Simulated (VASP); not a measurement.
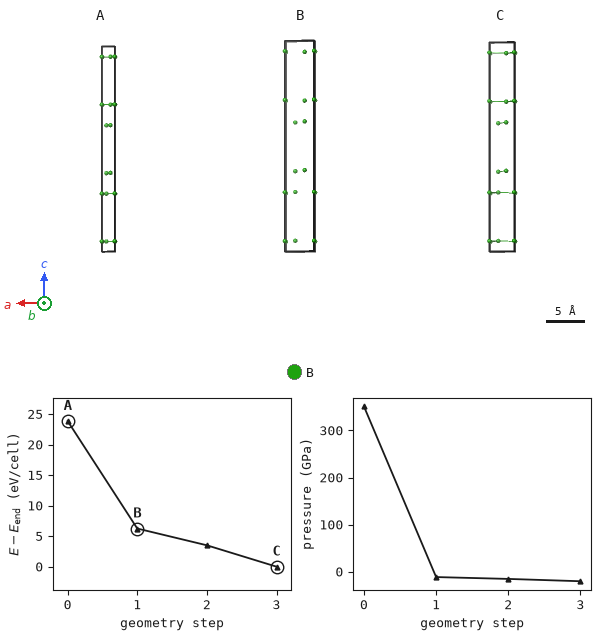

Frames of a relaxation of solid B (a generated structure, set up in R-3m), marked on the history of the run. Style: ball-and-stick. Shown: the conventional cell (3 times the calculation's cell), from a free direction. Lengths and directions refer to the drawn axes.

The run lets cell and atoms move.

The calculation used VASP 6.6.1, Kohn-Sham DFT of a periodic cell, PBE, VASP PAW PBE potentials, recommended.

Input
```
SYSTEM = B
ALGO     = Normal         ! electronic algorithm
EDIFF    = 1E-7           ! SCF threshold, eV
EDIFFG   = -0.04          ! ionic threshold
ENCUT    = 600            ! plane-wave cutoff, eV
GGA      = PE             ! functional
IBRION   = 2              ! ionic algorithm
ISIF     = 3              ! what is computed and relaxed
ISMEAR   = 0              ! smearing method
LASPH    = .True.         ! aspherical terms in the spheres
LCHARG   = .False.        ! write CHGCAR
LREAL    = .False.        ! projectors in reciprocal space
LWAVE    = .False.        ! write WAVECAR
NELM     = 100            ! most SCF steps
NSW      = 90             ! ionic steps
PREC     = Accurate       ! precision mode
SIGMA    = 0.1            ! smearing width, eV
```

Run as
```bash
cat potpaw_PBE.64/B/POTCAR > POTCAR
mpirun -np 1 vasp_std > vasp.out
```

> What happens along the run?

The run was cut off at its time limit before the relaxation converged, so the last structure is only a point on the way. The energy falls by 23.859 eV per cell of the calculation in 3 geometry steps. Largest force component: 1.2 eV/Å at the start, 0.59 eV/Å at the end. Pressure: 351.00 GPa at the start and −20.28 GPa at the end. The largest moves relative to the cell, 0.045 Å, are those of B atoms. The drawn cell changes as follows: a = b 2.022 → 3.910 Å (+93.4 %), c 27.495 → 28.033 Å (+2.0 %); the volume changes by +281.3 %. Some distances before and after: B–B 2.335 → 4.516 Å, B–B 2.022 → 3.910 Å, B–B 1.167 → 2.259 Å. The space group stays R-3m (No. 166). The volume changes by over a tenth within one run on a fixed set of plane waves, so the end point should be relaxed again from the new cell. It ran on 1 thread of Intel(R) Xeon(R) Platinum 8259CL CPU @ 2.50GHz (Skylake/Cascade Lake) (shared host). From step 0 to 1: B atoms move most (0.06 Å), volume +430.4 %, energy −17.611 eV per cell of the calculation. From step 1 to 3: B atoms move most (0.02 Å), volume −28.1 %, energy −6.249 eV per cell of the calculation.

The PBE cell relaxation behind this (4 atoms in its input) was stopped at its time limit after 42 min of wall time on one MPI rank of Intel Xeon Platinum 8259CL (Skylake/Cascade Lake). The machine was shared with other jobs.
